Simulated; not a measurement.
## Molecular dynamics, with input and output: WH$_{5}$ClO (part 1 of 4)

System: WH$_{5}$ClO.
Method: RKS B3LYP-D4/def2-SVP.

It belongs to a series of runs on one base structure; here: dynamics from the start.

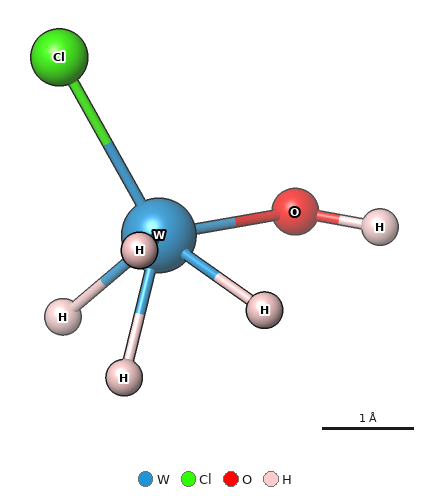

*The starting structure (ball-and-stick view, seen at a tilt). Sticks mark near contacts.*

### The input
```yaml
crystal:
  periodic: [false, false, false]
  atoms:
    - { symbol: W, position_ang: [0.204986, 0.1254, 0.282528] }
    - { symbol: Cl, position_ang: [-0.489011, 0.359774, 2.465896] }
    - { symbol: O, position_ang: [2.022458, -0.328972, 0.14492] }
    - { symbol: H, position_ang: [2.436081, -1.122928, -0.220882] }
    - { symbol: H, position_ang: [0.117213, 1.671982, -0.403162] }
    - { symbol: H, position_ang: [-1.217126, -0.76697, 0.252838] }
    - { symbol: H, position_ang: [0.119929, -1.198286, -0.737976] }
    - { symbol: H, position_ang: [-0.697429, 0.3081, -1.133862] }
basis:
  gaussian: { orbitals: def2-SVP }
hamiltonian:
  xc: b3lyp
  dispersion: d4
md:
  timestep: 0.25
  n_steps: 300
  ensemble: nve_milne
  temperature: 500.0
  initial_velocities: maxwell_boltzmann
  seed: 859906
```

Hardware: 1 thread of Arm Neoverse V2, 24 GiB of memory available, shared host.

Command:
```bash
dft run input.yaml --threads 1 --pin off --max-ram 2048MiB --backend cpu --events-out ev --progress --plain --runs-dir out
```

### The program's output
```
Engine: dft, aarch64-unknown-linux-gnu
Functional definition: B3LYP
  parameter a0 = 0.2
  parameter ax = 0.72
  parameter ac = 0.81
  exchange = (1 - a0 - ax)*slater_x + ax*b88_x + a0*exact_x
  correlation = (1 - ac)*vwn_rpa_c + ac*lyp_c
943 factors; integrals over basis functions are off by at most 3.9e-4 eV
mean field evaluation 1: about -16468.4239 eV, gradient 5.0e1 eV
mean field evaluation 2: about -16431.7942 eV, gradient 1.4e2 eV
mean field evaluation 4: about -16472.9502 eV, gradient 8.1e0 eV
mean field evaluation 8: about -16473.1506 eV, gradient 7.4e-1 eV
mean field evaluation 16: about -16473.1520 eV, gradient 8.9e-5 eV
mean field -16473.15203390 eV, -605.3771713423 hartree, gradient 8.8e-5 eV, S^2 0.000000; 0 other end points of the search recorded, 0 dependent functions left out
the calculation of the forces begins
reference -16473.15232487 eV, -605.3771820351 hartree; 22, 22 occupied and 67, 67 virtual orbitals, 943 factors
md step     0: t =     0.00 fs  T =   500.0 K  F+E_penalty+E_count = -16473.43612243 eV  E_kin = 0.387780 eV  conserved = -16473.04834243 eV  (29 SCF iters)
these checks for a lower state are left out or cut short: starts, cluster_reference, orbital_swaps, neighbouring_geometries, increment
943 factors; integrals over basis functions are off by at most 3.9e-4 eV
mean field -16473.14991548 eV, -605.3770934919 hartree, gradient 8.4e-6 eV, S^2 0.000000; 0 other end points of the search recorded, 0 dependent functions left out
the calculation of the forces begins
reference -16473.15020632 eV, -605.3771041801 hartree; 22, 22 occupied and 67, 67 virtual orbitals, 943 factors
md step     1: t =     0.25 fs  T =   497.6 K  F+E_penalty+E_count = -16473.43423182 eV  E_kin = 0.385896 eV  conserved = -16473.04833631 eV  (34 SCF iters, 7 dispersion substeps)
[... from here on the SCF iterations and repeated set-up lines of each step are left out, up to the last step ...]
md step     2: t =     0.50 fs  T =   490.5 K  F+E_penalty+E_count = -16473.42873709 eV  E_kin = 0.380396 eV  conserved = -16473.04834123 eV  (34 SCF iters, 7 dispersion substeps)
md step     3: t =     0.75 fs  T =   479.1 K  F+E_penalty+E_count = -16473.41995304 eV  E_kin = 0.371609 eV  conserved = -16473.04834443 eV  (34 SCF iters, 7 dispersion substeps)
md step     4: t =     1.00 fs  T =   464.2 K  F+E_penalty+E_count = -16473.40837136 eV  E_kin = 0.360030 eV  conserved = -16473.04834177 eV  (34 SCF iters, 7 dispersion substeps)
md step     5: t =     1.25 fs  T =   446.5 K  F+E_penalty+E_count = -16473.39461659 eV  E_kin = 0.346275 eV  conserved = -16473.04834126 eV  (34 SCF iters, 7 dispersion substeps)
md step     6: t =     1.50 fs  T =   426.9 K  F+E_penalty+E_count = -16473.37939689 eV  E_kin = 0.331053 eV  conserved = -16473.04834408 eV  (34 SCF iters, 7 dispersion substeps)
md step     7: t =     1.75 fs  T =   406.3 K  F+E_penalty+E_count = -16473.36345326 eV  E_kin = 0.315111 eV  conserved = -16473.04834219 eV  (34 SCF iters, 7 dispersion substeps)
md step     8: t =     2.00 fs  T =   385.8 K  F+E_penalty+E_count = -16473.34751437 eV  E_kin = 0.299172 eV  conserved = -16473.04834189 eV  (34 SCF iters, 7 dispersion substeps)
md step     9: t =     2.25 fs  T =   366.1 K  F+E_penalty+E_count = -16473.33225275 eV  E_kin = 0.283909 eV  conserved = -16473.04834346 eV  (33 SCF iters, 7 dispersion substeps)
md step    10: t =     2.50 fs  T =   348.0 K  F+E_penalty+E_count = -16473.31824511 eV  E_kin = 0.269902 eV  conserved = -16473.04834264 eV  (34 SCF iters, 7 dispersion substeps)
md step    11: t =     2.75 fs  T =   332.1 K  F+E_penalty+E_count = -16473.30594359 eV  E_kin = 0.257601 eV  conserved = -16473.04834258 eV  (34 SCF iters, 7 dispersion substeps)
md step    12: t =     3.00 fs  T =   318.9 K  F+E_penalty+E_count = -16473.29565172 eV  E_kin = 0.247309 eV  conserved = -16473.04834280 eV  (34 SCF iters, 7 dispersion substeps)
md step    13: t =     3.25 fs  T =   308.4 K  F+E_penalty+E_count = -16473.28750983 eV  E_kin = 0.239167 eV  conserved = -16473.04834315 eV  (35 SCF iters, 7 dispersion substeps)
md step    14: t =     3.50 fs  T =   300.6 K  F+E_penalty+E_count = -16473.28149718 eV  E_kin = 0.233154 eV  conserved = -16473.04834323 eV  (35 SCF iters, 7 dispersion substeps)
md step    15: t =     3.75 fs  T =   295.4 K  F+E_penalty+E_count = -16473.27744339 eV  E_kin = 0.229101 eV  conserved = -16473.04834200 eV  (35 SCF iters, 7 dispersion substeps)
md step    16: t =     4.00 fs  T =   292.3 K  F+E_penalty+E_count = -16473.27505401 eV  E_kin = 0.226711 eV  conserved = -16473.04834335 eV  (35 SCF iters, 7 dispersion substeps)
md step    17: t =     4.25 fs  T =   290.9 K  F+E_penalty+E_count = -16473.27395233 eV  E_kin = 0.225609 eV  conserved = -16473.04834356 eV  (30 SCF iters, 7 dispersion substeps)
md step    18: t =     4.50 fs  T =   290.6 K  F+E_penalty+E_count = -16473.27372752 eV  E_kin = 0.225386 eV  conserved = -16473.04834136 eV  (34 SCF iters, 7 dispersion substeps)
md step    19: t =     4.75 fs  T =   290.9 K  F+E_penalty+E_count = -16473.27398733 eV  E_kin = 0.225644 eV  conserved = -16473.04834336 eV  (34 SCF iters, 7 dispersion substeps)
md step    20: t =     5.00 fs  T =   291.5 K  F+E_penalty+E_count = -16473.27440902 eV  E_kin = 0.226065 eV  conserved = -16473.04834367 eV  (34 SCF iters, 7 dispersion substeps)
md step    21: t =     5.25 fs  T =   292.0 K  F+E_penalty+E_count = -16473.27477591 eV  E_kin = 0.226435 eV  conserved = -16473.04834115 eV  (34 SCF iters, 7 dispersion substeps)
md step    22: t =     5.50 fs  T =   292.2 K  F+E_penalty+E_count = -16473.27499484 eV  E_kin = 0.226651 eV  conserved = -16473.04834339 eV  (34 SCF iters, 7 dispersion substeps)
md step    23: t =     5.75 fs  T =   292.4 K  F+E_penalty+E_count = -16473.27508765 eV  E_kin = 0.226744 eV  conserved = -16473.04834377 eV  (34 SCF iters, 7 dispersion substeps)
md step    24: t =     6.00 fs  T =   292.5 K  F+E_penalty+E_count = -16473.27515653 eV  E_kin = 0.226815 eV  conserved = -16473.04834160 eV  (34 SCF iters, 7 dispersion substeps)
md step    25: t =     6.25 fs  T =   292.7 K  F+E_penalty+E_count = -16473.27533027 eV  E_kin = 0.226987 eV  conserved = -16473.04834341 eV  (34 SCF iters, 7 dispersion substeps)
md step    26: t =     6.50 fs  T =   293.2 K  F+E_penalty+E_count = -16473.27569979 eV  E_kin = 0.227356 eV  conserved = -16473.04834373 eV  (34 SCF iters, 7 dispersion substeps)
md step    27: t =     6.75 fs  T =   293.9 K  F+E_penalty+E_count = -16473.27626178 eV  E_kin = 0.227919 eV  conserved = -16473.04834236 eV  (34 SCF iters, 7 dispersion substeps)
md step    28: t =     7.00 fs  T =   294.7 K  F+E_penalty+E_count = -16473.27688392 eV  E_kin = 0.228541 eV  conserved = -16473.04834320 eV  (34 SCF iters, 7 dispersion substeps)
md step    29: t =     7.25 fs  T =   295.2 K  F+E_penalty+E_count = -16473.27729881 eV  E_kin = 0.228955 eV  conserved = -16473.04834332 eV  (34 SCF iters, 7 dispersion substeps)
md step    30: t =     7.50 fs  T =   295.0 K  F+E_penalty+E_count = -16473.27713319 eV  E_kin = 0.228791 eV  conserved = -16473.04834269 eV  (34 SCF iters, 7 dispersion substeps)
md step    31: t =     7.75 fs  T =   293.5 K  F+E_penalty+E_count = -16473.27596485 eV  E_kin = 0.227622 eV  conserved = -16473.04834259 eV  (34 SCF iters, 7 dispersion substeps)
md step    32: t =     8.00 fs  T =   290.2 K  F+E_penalty+E_count = -16473.27339040 eV  E_kin = 0.225048 eV  conserved = -16473.04834269 eV  (34 SCF iters, 7 dispersion substeps)
md step    33: t =     8.25 fs  T =   284.6 K  F+E_penalty+E_count = -16473.26909644 eV  E_kin = 0.220754 eV  conserved = -16473.04834290 eV  (34 SCF iters, 7 dispersion substeps)
md step    34: t =     8.50 fs  T =   276.7 K  F+E_penalty+E_count = -16473.26291537 eV  E_kin = 0.214573 eV  conserved = -16473.04834210 eV  (34 SCF iters, 7 dispersion substeps)
md step    35: t =     8.75 fs  T =   266.3 K  F+E_penalty+E_count = -16473.25485700 eV  E_kin = 0.206515 eV  conserved = -16473.04834226 eV  (30 SCF iters, 7 dispersion substeps)
md step    36: t =     9.00 fs  T =   253.7 K  F+E_penalty+E_count = -16473.24511640 eV  E_kin = 0.196773 eV  conserved = -16473.04834298 eV  (34 SCF iters, 7 dispersion substeps)
md step    37: t =     9.25 fs  T =   239.5 K  F+E_penalty+E_count = -16473.23405702 eV  E_kin = 0.185715 eV  conserved = -16473.04834204 eV  (34 SCF iters, 7 dispersion substeps)
md step    38: t =     9.50 fs  T =   224.1 K  F+E_penalty+E_count = -16473.22217564 eV  E_kin = 0.173833 eV  conserved = -16473.04834228 eV  (34 SCF iters, 7 dispersion substeps)
md step    39: t =     9.75 fs  T =   208.5 K  F+E_penalty+E_count = -16473.21005640 eV  E_kin = 0.161713 eV  conserved = -16473.04834298 eV  (34 SCF iters, 7 dispersion substeps)
md step    40: t =    10.00 fs  T =   193.4 K  F+E_penalty+E_count = -16473.19831972 eV  E_kin = 0.149978 eV  conserved = -16473.04834219 eV  (34 SCF iters, 7 dispersion substeps)
md step    41: t =    10.25 fs  T =   179.5 K  F+E_penalty+E_count = -16473.18757398 eV  E_kin = 0.139232 eV  conserved = -16473.04834238 eV  (35 SCF iters, 7 dispersion substeps)
md step    42: t =    10.50 fs  T =   167.7 K  F+E_penalty+E_count = -16473.17837053 eV  E_kin = 0.130028 eV  conserved = -16473.04834266 eV  (35 SCF iters, 7 dispersion substeps)
md step    43: t =    10.75 fs  T =   158.4 K  F+E_penalty+E_count = -16473.17116696 eV  E_kin = 0.122824 eV  conserved = -16473.04834250 eV  (37 SCF iters, 7 dispersion substeps)
md step    44: t =    11.00 fs  T =   152.1 K  F+E_penalty+E_count = -16473.16630085 eV  E_kin = 0.117958 eV  conserved = -16473.04834262 eV  (37 SCF iters, 7 dispersion substeps)
md step    45: t =    11.25 fs  T =   149.1 K  F+E_penalty+E_count = -16473.16397100 eV  E_kin = 0.115629 eV  conserved = -16473.04834227 eV  (36 SCF iters, 7 dispersion substeps)
md step    46: t =    11.50 fs  T =   149.4 K  F+E_penalty+E_count = -16473.16422862 eV  E_kin = 0.115886 eV  conserved = -16473.04834279 eV  (36 SCF iters, 7 dispersion substeps)
md step    47: t =    11.75 fs  T =   153.0 K  F+E_penalty+E_count = -16473.16697983 eV  E_kin = 0.118637 eV  conserved = -16473.04834279 eV  (37 SCF iters, 7 dispersion substeps)
md step    48: t =    12.00 fs  T =   159.4 K  F+E_penalty+E_count = -16473.17199554 eV  E_kin = 0.123654 eV  conserved = -16473.04834183 eV  (37 SCF iters, 7 dispersion substeps)
md step    49: t =    12.25 fs  T =   168.4 K  F+E_penalty+E_count = -16473.17893132 eV  E_kin = 0.130588 eV  conserved = -16473.04834296 eV  (36 SCF iters, 7 dispersion substeps)
md step    50: t =    12.50 fs  T =   179.2 K  F+E_penalty+E_count = -16473.18735763 eV  E_kin = 0.139015 eV  conserved = -16473.04834283 eV  (36 SCF iters, 7 dispersion substeps)
md step    51: t =    12.75 fs  T =   191.4 K  F+E_penalty+E_count = -16473.19679614 eV  E_kin = 0.148455 eV  conserved = -16473.04834153 eV  (36 SCF iters, 7 dispersion substeps)
md step    52: t =    13.00 fs  T =   204.3 K  F+E_penalty+E_count = -16473.20676322 eV  E_kin = 0.158420 eV  conserved = -16473.04834306 eV  (31 SCF iters, 7 dispersion substeps)
md step    53: t =    13.25 fs  T =   217.2 K  F+E_penalty+E_count = -16473.21681603 eV  E_kin = 0.168473 eV  conserved = -16473.04834283 eV  (35 SCF iters, 7 dispersion substeps)
md step    54: t =    13.50 fs  T =   229.8 K  F+E_penalty+E_count = -16473.22659563 eV  E_kin = 0.178254 eV  conserved = -16473.04834161 eV  (35 SCF iters, 7 dispersion substeps)
md step    55: t =    13.75 fs  T =   241.8 K  F+E_penalty+E_count = -16473.23586241 eV  E_kin = 0.187519 eV  conserved = -16473.04834306 eV  (34 SCF iters, 7 dispersion substeps)
md step    56: t =    14.00 fs  T =   252.9 K  F+E_penalty+E_count = -16473.24451458 eV  E_kin = 0.196172 eV  conserved = -16473.04834283 eV  (34 SCF iters, 7 dispersion substeps)
md step    57: t =    14.25 fs  T =   263.3 K  F+E_penalty+E_count = -16473.25258570 eV  E_kin = 0.204244 eV  conserved = -16473.04834220 eV  (34 SCF iters, 7 dispersion substeps)
md step    58: t =    14.50 fs  T =   273.2 K  F+E_penalty+E_count = -16473.26021806 eV  E_kin = 0.211875 eV  conserved = -16473.04834313 eV  (34 SCF iters, 7 dispersion substeps)
md step    59: t =    14.75 fs  T =   282.7 K  F+E_penalty+E_count = -16473.26760961 eV  E_kin = 0.219267 eV  conserved = -16473.04834294 eV  (34 SCF iters, 7 dispersion substeps)
md step    60: t =    15.00 fs  T =   292.2 K  F+E_penalty+E_count = -16473.27494708 eV  E_kin = 0.226604 eV  conserved = -16473.04834332 eV  (34 SCF iters, 7 dispersion substeps)
md step    61: t =    15.25 fs  T =   301.7 K  F+E_penalty+E_count = -16473.28233520 eV  E_kin = 0.233992 eV  conserved = -16473.04834310 eV  (34 SCF iters, 7 dispersion substeps)
md step    62: t =    15.50 fs  T =   311.2 K  F+E_penalty+E_count = -16473.28973464 eV  E_kin = 0.241392 eV  conserved = -16473.04834281 eV  (34 SCF iters, 7 dispersion substeps)
md step    63: t =    15.75 fs  T =   320.5 K  F+E_penalty+E_count = -16473.29693025 eV  E_kin = 0.248586 eV  conserved = -16473.04834416 eV  (34 SCF iters, 7 dispersion substeps)
md step    64: t =    16.00 fs  T =   329.0 K  F+E_penalty+E_count = -16473.30353456 eV  E_kin = 0.255192 eV  conserved = -16473.04834250 eV  (34 SCF iters, 7 dispersion substeps)
md step    65: t =    16.25 fs  T =   336.1 K  F+E_penalty+E_count = -16473.30902633 eV  E_kin = 0.260684 eV  conserved = -16473.04834217 eV  (35 SCF iters, 7 dispersion substeps)
md step    66: t =    16.50 fs  T =   341.0 K  F+E_penalty+E_count = -16473.31282372 eV  E_kin = 0.264479 eV  conserved = -16473.04834439 eV  (34 SCF iters, 7 dispersion substeps)
md step    67: t =    16.75 fs  T =   343.0 K  F+E_penalty+E_count = -16473.31437136 eV  E_kin = 0.266030 eV  conserved = -16473.04834165 eV  (34 SCF iters, 7 dispersion substeps)
md step    68: t =    17.00 fs  T =   341.5 K  F+E_penalty+E_count = -16473.31322649 eV  E_kin = 0.264885 eV  conserved = -16473.04834160 eV  (34 SCF iters, 7 dispersion substeps)
md step    69: t =    17.25 fs  T =   336.3 K  F+E_penalty+E_count = -16473.30913180 eV  E_kin = 0.260787 eV  conserved = -16473.04834457 eV  (34 SCF iters, 7 dispersion substeps)
md step    70: t =    17.50 fs  T =   327.1 K  F+E_penalty+E_count = -16473.30206027 eV  E_kin = 0.253719 eV  conserved = -16473.04834149 eV  (34 SCF iters, 7 dispersion substeps)
md step    71: t =    17.75 fs  T =   314.5 K  F+E_penalty+E_count = -16473.29223113 eV  E_kin = 0.243889 eV  conserved = -16473.04834168 eV  (30 SCF iters, 7 dispersion substeps)
md step    72: t =    18.00 fs  T =   298.8 K  F+E_penalty+E_count = -16473.28009587 eV  E_kin = 0.231751 eV  conserved = -16473.04834452 eV  (34 SCF iters, 7 dispersion substeps)
md step    73: t =    18.25 fs  T =   281.0 K  F+E_penalty+E_count = -16473.26629935 eV  E_kin = 0.217958 eV  conserved = -16473.04834179 eV  (35 SCF iters, 7 dispersion substeps)
md step    74: t =    18.50 fs  T =   262.1 K  F+E_penalty+E_count = -16473.25162533 eV  E_kin = 0.203283 eV  conserved = -16473.04834206 eV  (34 SCF iters, 7 dispersion substeps)
md step    75: t =    18.75 fs  T =   243.2 K  F+E_penalty+E_count = -16473.23693080 eV  E_kin = 0.188587 eV  conserved = -16473.04834427 eV  (35 SCF iters, 7 dispersion substeps)
md step    76: t =    19.00 fs  T =   225.3 K  F+E_penalty+E_count = -16473.22307633 eV  E_kin = 0.174734 eV  conserved = -16473.04834240 eV  (35 SCF iters, 7 dispersion substeps)
md step    77: t =    19.25 fs  T =   209.6 K  F+E_penalty+E_count = -16473.21086206 eV  E_kin = 0.162520 eV  conserved = -16473.04834253 eV  (35 SCF iters, 7 dispersion substeps)
md step    78: t =    19.50 fs  T =   196.8 K  F+E_penalty+E_count = -16473.20096795 eV  E_kin = 0.152624 eV  conserved = -16473.04834364 eV  (36 SCF iters, 7 dispersion substeps)
md step    79: t =    19.75 fs  T =   187.7 K  F+E_penalty+E_count = -16473.19390374 eV  E_kin = 0.145561 eV  conserved = -16473.04834300 eV  (36 SCF iters, 7 dispersion substeps)
md step    80: t =    20.00 fs  T =   182.6 K  F+E_penalty+E_count = -16473.18997654 eV  E_kin = 0.141634 eV  conserved = -16473.04834298 eV  (35 SCF iters, 7 dispersion substeps)
md step    81: t =    20.25 fs  T =   181.7 K  F+E_penalty+E_count = -16473.18926917 eV  E_kin = 0.140926 eV  conserved = -16473.04834285 eV  (36 SCF iters, 7 dispersion substeps)
md step    82: t =    20.50 fs  T =   184.8 K  F+E_penalty+E_count = -16473.19163528 eV  E_kin = 0.143292 eV  conserved = -16473.04834355 eV  (36 SCF iters, 7 dispersion substeps)
md step    83: t =    20.75 fs  T =   191.3 K  F+E_penalty+E_count = -16473.19671561 eV  E_kin = 0.148372 eV  conserved = -16473.04834331 eV  (36 SCF iters, 7 dispersion substeps)
```

The B3LYP-D4/def2-SVP dynamics run behind this (8 atoms in its input) took 19 min on one thread of Arm Neoverse V2. The machine was shared with other jobs. The program was a development build.
